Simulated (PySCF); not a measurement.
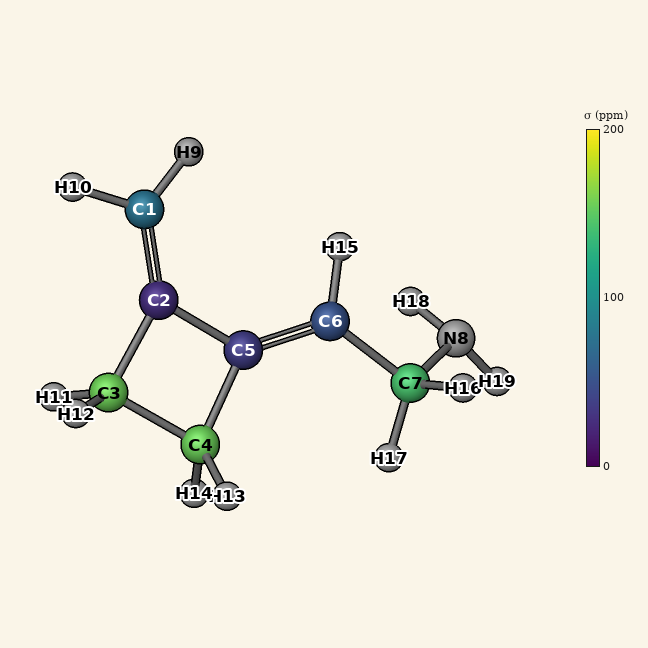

Atoms are coloured by their isotropic NMR shieldings (C only, the others grey). Geometry: a frame of a GFN2-xTB molecular-dynamics simulation, not a minimum. Level of theory: GIAO PBE0/pcSseg-1 NMR shielding, non-relativistic, gas phase (PySCF 2.14.0).

Which C atom is the most shielded (lowest chemical shift)?

C3 (155.6 ppm).

Which C atom is the least shielded (highest chemical shift)?

C2 (27.6 ppm).

How wide is the range of C shifts?

128.0 ppm.

Give the isotropic NMR shieldings of the C atoms atom by atom.

```
atom  σ (ppm)
  C1     75.5
  C2     27.6
  C3    155.6
  C4    155.4
  C5     37.5
  C6     52.3
  C7    142.9
```

The PBE0/pcSseg-1 NMR shielding run behind this (19 atoms in its input) took 68 s of wall time on one thread (processor not recorded).
